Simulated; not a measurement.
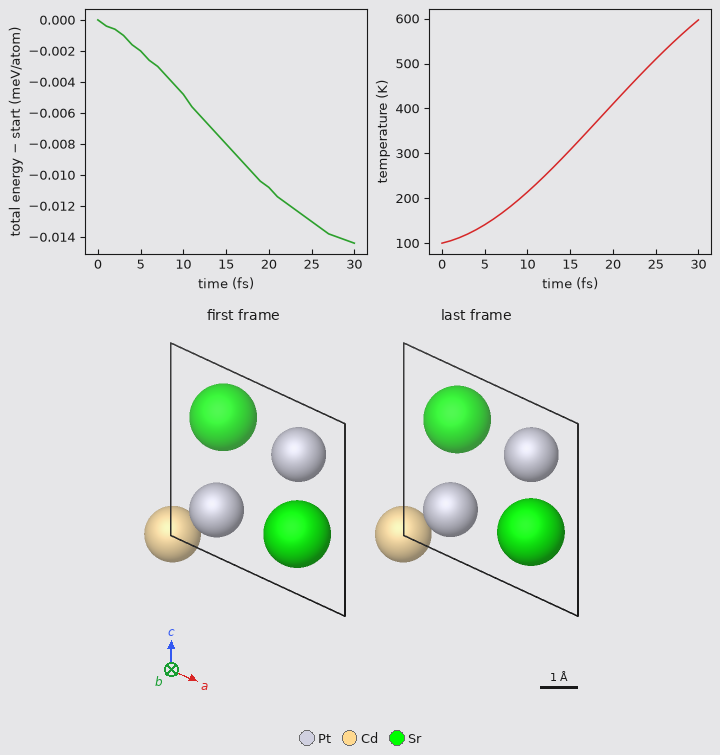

A Born-Oppenheimer molecular dynamics run of a 5-atom cell of Sr2CdPt2, 30 fs long. Style: spheres-only. Shown: the simulation cell, along the b axis.

Method: DFT, PAW plane waves, LDA. Settings: plane-wave cutoff 420 eV; k-point mesh 3 × 4 × 3; Fermi-Dirac smearing 0.05 eV; constant energy (NVE); velocities drawn for 100 K; time step 1 fs.

Input
```yaml
crystal:
  lattice:
    - [-2.279771, 2.85395, 4.459661]
    - [4.592015, -0.005876, 0.019911]
    - [2.272123, 2.860307, -4.467564]
  atoms:
    - { symbol: Pt, position: [0.733855, 0.481536, 0.728477] }
    - { symbol: Pt, position: [0.262603, 0.448366, 0.242694] }
    - { symbol: Cd, position: [0.009976, 0.988713, 0.01149] }
    - { symbol: Sr, position: [0.725078, 0.208893, 0.311468] }
    - { symbol: Sr, position: [0.300772, 0.768185, 0.740173] }
kpoints:
  mp_grid: { grid: [3, 4, 3] }
magnetization:
  spin_polarized: false
scf:
  occupations: { method: fermi_dirac, width: 0.05 }
hamiltonian:
  pseudopotentials: { kind: paw }
  xc: lda
basis:
  ecutwfc: 420
md:
  timestep: 1.0
  n_steps: 30
  ensemble: nve
  temperature: 100.0
  initial_velocities: maxwell_boltzmann
  seed: 608495
```

Run as
```bash
dft run input.yaml --threads 2 --pin off --max-ram 2560MiB --backend cpu --events-out ev --progress --plain --runs-dir out
```

Q: Check the integration.

A: The total energy stays between −0.014 and 0 meV per atom of its start. A straight-line fit has a slope that amounts to −0.016 meV per atom over 30 fs (under 0.1 % of the mean kinetic energy), and the ripple about it is under 0.1 % of the kinetic energy's fluctuation. With a drift under 2 % and a ripple under 7 %, the integration is accurate. The mean temperature in the second half is 457 K (standard deviation 90 K). The starting point lies high in potential energy, and that energy turns into motion. The potential energy is still drifting at the end, so the run hasn't reached equilibrium. The potential energy in the second half lies on average 37.0 meV per atom below the first frame. The first frame is far from relaxed (forces up to 2.4 eV/Å), so much of the motion is the structure settling.

The run took 67 s on 2 threads of Arm Neoverse V1, on a shared host, peak memory 0.43 GiB.
